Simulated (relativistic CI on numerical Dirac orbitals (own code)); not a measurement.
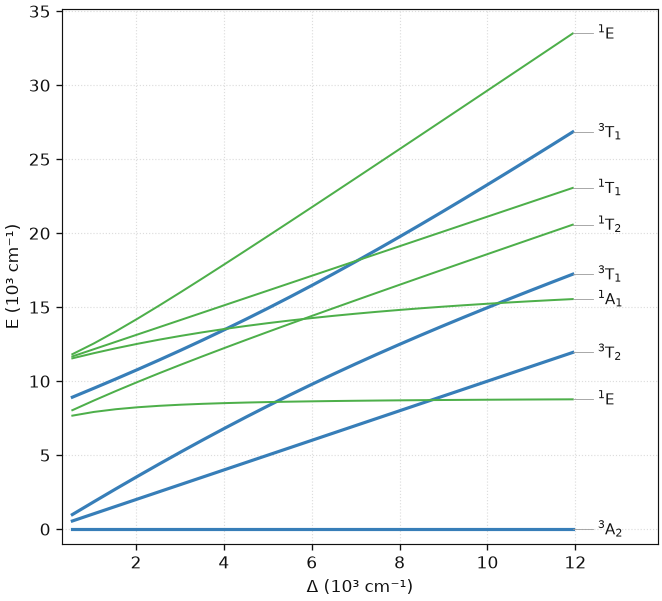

Energies of the terms of d² in a tetrahedral field as Δ is swept, with B = 550 cm⁻¹, C = 2,260 cm⁻¹. Parametric ligand-field model of a d shell (Racah B and C, crystal field, no spin-orbit coupling), computed by exact diagonalisation. Parity subscripts are left off.

### What does the diagram show?

The ground term is ³A₂ over the whole range. At Δ = 4,510 cm⁻¹ the lowest spin-allowed transitions from ³A₂ go to ³T₂ at 4,510 cm⁻¹ (2220 nm), ³T₁ at 7,580 cm⁻¹ (1320 nm) and ³T₁ at 14,200 cm⁻¹ (704 nm).
